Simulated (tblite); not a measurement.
## Run report: C₂H₆Ni, dissociation calculation

- system: C₂H₆Ni, multiplicity 3, SMILES [CH3][Ni][CH3]
- method: IPEA1-xTB, U-SCC (tblite 0.8.0)

The geometry comes from this level: GFN2-xTB.

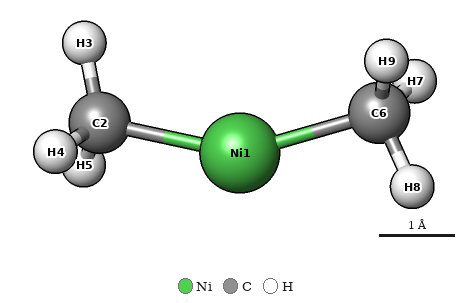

*The structure (ball-and-stick view, seen at a tilt; atoms are numbered from 1 in the order of the input). Sticks mark near contacts.*

Bond lengths as drawn: C–H 1.10 to 1.11 Å and C–Ni 1.96 to 1.97 Å.

The input (calc.py):
```python
import json
import numpy as np
from tblite.interface import Calculator
from tblite.interface import symbols_to_numbers

symbols = list(map(str, np.loadtxt("input.xyz", skiprows=2, usecols=0, dtype=str, ndmin=1)))
numbers = np.array(symbols_to_numbers(symbols))
positions = np.loadtxt("input.xyz", skiprows=2, usecols=(1, 2, 3), ndmin=2) / 0.529177210903

def run(atoms, charge, uhf):
    xtb = Calculator("IPEA1-xTB", numbers[atoms], positions[atoms], charge=charge, uhf=uhf)
    xtb.set("verbosity", 0)
    xtb.add("spin-polarization", 1.0)
    return xtb.singlepoint()

res = run(list(range(len(numbers))), 0, 2)
a, b = [0, 1, 2, 3, 4], [5, 6, 7, 8]  # atoms on either side of the bond
channels = [[0, 1, 0, 1], [1, 0, -1, 0], [-1, 0, 1, 0]]  # charge and unpaired electrons of a, then of b
print(f"whole molecule: E = {res.get('energy'):.8f} Eh")
print("fragment a:", " ".join(symbols[i] for i in a), "  fragment b:", " ".join(symbols[i] for i in b))
de = []
for qa, na, qb, nb in channels:
    ea, eb = run(a, qa, na).get("energy"), run(b, qb, nb).get("energy")
    de.append(float(ea + eb - res.get("energy")))
    print(f"a({qa:+d}, {na}) + b({qb:+d}, {nb}): E(a) = {ea:.6f}, E(b) = {eb:.6f} Eh, snapping energy {de[-1] * 627.5095:.3f} kcal/mol")
out = {k: np.asarray(res.get(k)).tolist() for k in ("energy", "gradient", "charges", "dipole", "orbital-energies", "orbital-occupations")}
out.update(symbols=symbols, positions=(positions * 0.529177210903).tolist(), snap=de)
json.dump(out, open("results.json", "w"))
```

File input.xyz:
```
9
start geometry
Ni     0.210240    -0.396690    -0.006560
C     -0.011510     0.000130     1.908600
H     -0.480080     0.968380     2.114940
H      1.008500    -0.028420     2.327230
H     -0.628220    -0.817860     2.315260
C     -0.014130     0.045000    -1.907060
H     -1.069250     0.102390    -2.201000
H      0.473660    -0.839130    -2.364920
H      0.510800     0.966190    -2.186490
```

Machine: 1 thread of Intel Xeon @ 2.50GHz (Skylake/Cascade Lake), 189 GiB of memory available, shared host.

Launch command:
```bash
python calc.py
```

Output:
```
whole molecule: E = -11.65949335 Eh
fragment a: Ni C H H H   fragment b: C H H H
a(+0, 1) + b(+0, 1): E(a) = -7.577440, E(b) = -3.971217 Eh, snapping energy 69.550 kcal/mol
a(+1, 0) + b(-1, 0): E(a) = -7.132691, E(b) = -4.151552 Eh, snapping energy 235.473 kcal/mol
a(-1, 0) + b(+1, 0): E(a) = -7.791071, E(b) = -3.420103 Eh, snapping energy 281.325 kcal/mol
```

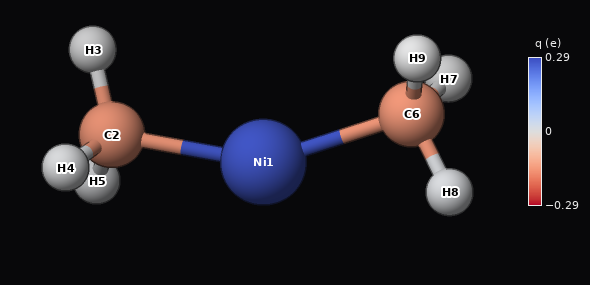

*Mulliken charges, as the colour of each atom (ball-and-stick view, seen at a tilt; atoms are numbered from 1 in the order of the input).*

By element: Ni +0.27, C −0.14 and H 0.00 to +0.01 e.

Results in brief:

- outcome: converged
- total energy: −11.659493 hartree
- basis functions: 31
- largest force: 1.166 eV/Å
- dipole moment: 1.56 D
- peak memory: 0.068 GiB

Cost: the tblite run behind this (9 atoms in its input) took 0.49 s on one thread of Intel Xeon at 2.5 GHz (Skylake/Cascade Lake). The machine was shared with other jobs.
